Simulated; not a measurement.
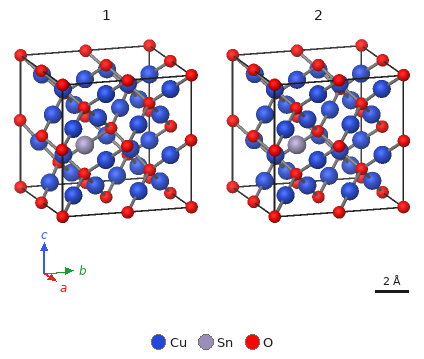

Two geometries of a defect cell of composition Cu$_{31}$SnO$_{16}$ (cell charge +2), drawn at one scale. One is the start of a relaxation, the other its converged end. The picture is a ball-and-stick view of the cell of the calculation (origin shifted), seen slightly off an axis.

These are results of DFT, PBEsol, PAW, plane waves, not measurements. (plane-wave cutoff 420 eV; k-point mesh 1 × 1 × 1; mesh shifted by (0.25, 0.25, 0.25); collinear spin; atoms relaxed in a fixed cell; force threshold 0.03 eV/Å; at most 80 steps)

Which of the two is the end point?

Answer. Structure 1 is the relaxed one. After 4 geometry steps the energy has fallen by 2.534 eV per cell of the calculation. The largest force component goes from 4 to 0.02 eV/Å. The largest move is that of an O atom, 0.42 Å along [1 1 1]. Largest moves by element: O 0.42 Å, Cu 0.27 Å, Sn 0.01 Å. The cell doesn't change. Some distances before and after: O–Sn 1.810 → 2.235 Å, O–Sn 1.841 → 2.234 Å, Cu–O 1.879 → 1.805 Å, Cu–O 1.902 → 1.834 Å. Bond angles that change, for instance: Cu–O–Cu 111.6° → 100.4°, Cu–O–Cu 111.0° → 100.3°, Cu–O–Cu 108.8° → 100.0°.

Limits of the set-up: the periodic images lie only 8.4 Å apart, so the values are limited by the cell's size; the cell is charged, on a uniform background, and energies carry no finite-size correction.

Time and hardware: the PBEsol relaxation behind this (48 atoms in its input) took 4.9 s (wall time) on one NVIDIA GB200 GPU, with 8 threads of Arm Neoverse V2. Command: `dft run in.yaml --threads 8 --pin off --max-ram 118750MiB --runs-dir r --events-out ev --progress --plain --backend cuda --devices 0, --max-vram 170GiB`. The host was shared with other jobs. The program was a development build.
